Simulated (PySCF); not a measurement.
C4H9ClO2Si (SMILES CC(C)OC(=O)[SiH2]Cl)

Input file:

```
{"job": {"kind": "uv", "xc": "PBE0", "basis": "def2-SVPD", "nstates": 8, "ntriplets": 3}, "charge": 0, "multiplicity": 1}
C     -1.946178     0.228491    -1.031715
C     -1.033356    -0.223056     0.097433
C     -1.259537     0.574627     1.376194
O      0.324229    -0.033437    -0.351684
C      1.284576    -0.778948     0.187492
O      1.100436    -1.631732     1.020729
Si     2.974458    -0.278474    -0.581211
Cl     3.246540     1.667604    -0.187717
H     -1.795145     1.287457    -1.225279
H     -1.728261    -0.325995    -1.940817
H     -2.983369     0.061029    -0.755680
H     -1.164882    -1.293618     0.302485
H     -1.092093     1.633054     1.188484
H     -2.277878     0.429704     1.725210
H     -0.573590     0.239694     2.150707
H      2.891811    -0.472102    -2.025096
H      4.025241    -1.072267     0.040555
```

Launched as:

```sh
OMP_NUM_THREADS=1 python probes_run.py task.json out
```

Geometry: GFN2-xTB.

Level of theory: PBE0/def2-SVPD, SCF density, gas phase in PySCF 2.14.0.

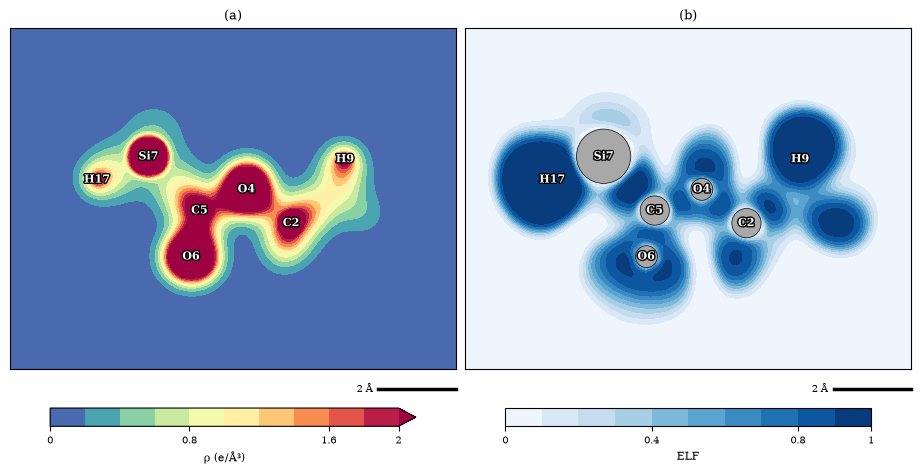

Figure 1. (a) total electron density; (b) ELF on the plane of atoms O4, C5 and Si7. Grey discs cover the atomic cores in the ELF map.

Q: Describe what can be read from this map.

A: Atoms in the plane: C, O, Si and H. C–O (1.21 Å): ρ is about 3.3 e/Å³ halfway; the ELF peaks at about 0.85 between the atoms (a multiple bond). C–Si (1.92 Å): ρ is about 0.94 e/Å³ halfway; the ELF peaks at about 1 between the atoms; a shared electron pair. C–O (1.33 Å): the density is about 2.5 e/Å³ at the midpoint; the ELF peaks at about 0.90 between the atoms (a polar covalent bond). Si–H (1.46 Å): ρ is about 0.82 e/Å³ halfway; the ELF climbs to about 1 towards the hydrogen, as it does in any bond to H. The ELF also peaks beside O6 and O4, away from the bonds: lone-pair regions.

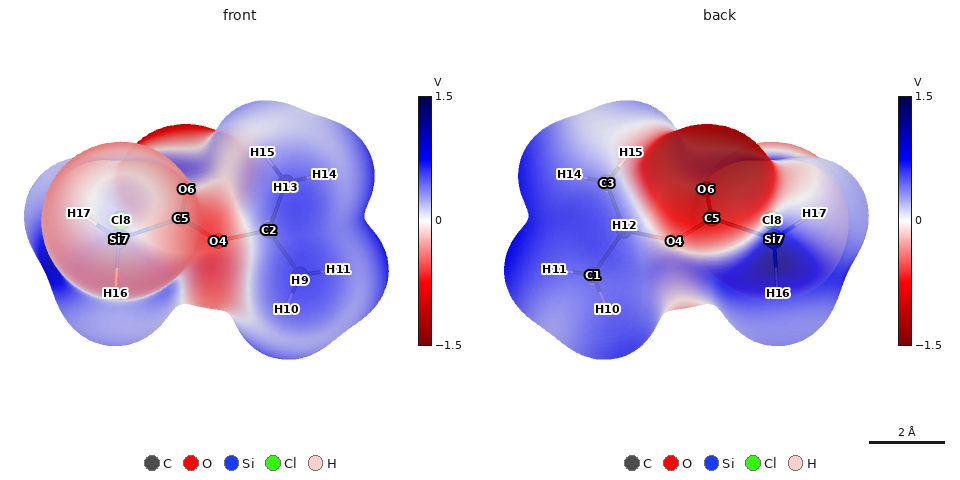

Figure 2. The electrostatic potential painted on the density surface at 0.001 e/bohr³, seen from the front and from behind; the colour scale runs from red (negative) to blue (positive).

Q: Where is the surface potential most negative and most positive?

A: The most negative region (about −1.4 V) lies over O6, the most positive (about +1.1 V) over Si7. O6 is a likely acceptor of a hydrogen bond.

Q: How polar is the molecule by this calculation?

A: Its dipole moment is 1.91 D.

Time and hardware: the TDDFT PBE0/def2-SVPD run behind this (17 atoms in its input) needed 2 min on one thread of Arm Neoverse N1, with a peak memory of 0.96 GiB. The host was shared with other jobs, which can slow a run.
